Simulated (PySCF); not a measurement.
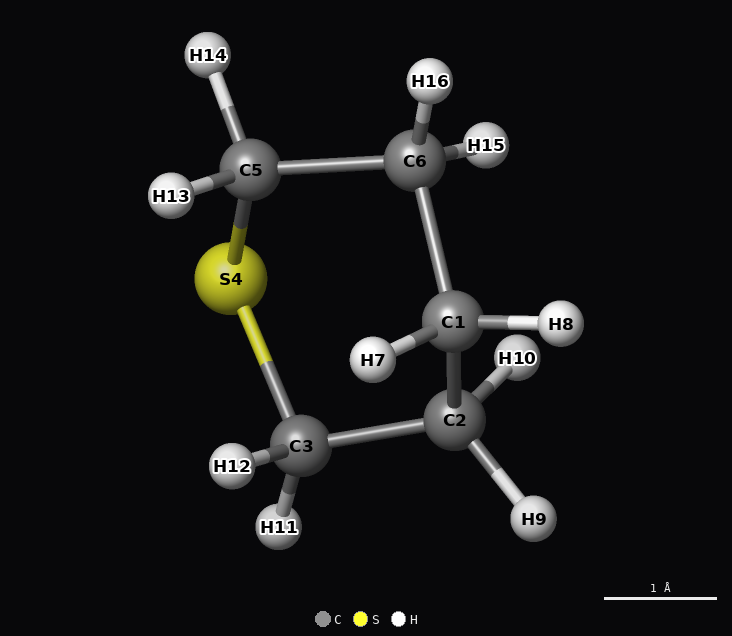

Geometry: a frame of a GFN2-xTB molecular-dynamics simulation, not a minimum.

Q: How are the neighbours of atom 6 arranged?

A: C6 has 4 neighbours (C1 at 1.54, C5 at 1.55, H15 at 1.11, H16 at 1.05 Å); the arrangement is tetrahedral.

Q: How are the neighbours of atom 4 arranged?

A: S4 has 2 neighbours (C3 at 1.76, C5 at 1.80 Å); the arrangement is bent.

Q: How are the neighbours of atom 5 arranged?

A: C5 has 4 neighbours (S4 at 1.80, C6 at 1.55, H13 at 1.07, H14 at 1.15 Å); the arrangement is tetrahedral.

Q: Describe the coordination of atom 2.

A: C2 has 4 neighbours (C1 at 1.57, C3 at 1.46, H9 at 1.17, H10 at 1.13 Å); the arrangement is tetrahedral.

Q: What is the dihedral angle C3–S4–C5–C6?

A: 61° in size, that is gauche.

Timing: the PBE0/pcSseg-1 NMR shielding run behind this (16 atoms in its input) needed 50 s of wall time on one thread (processor not recorded).
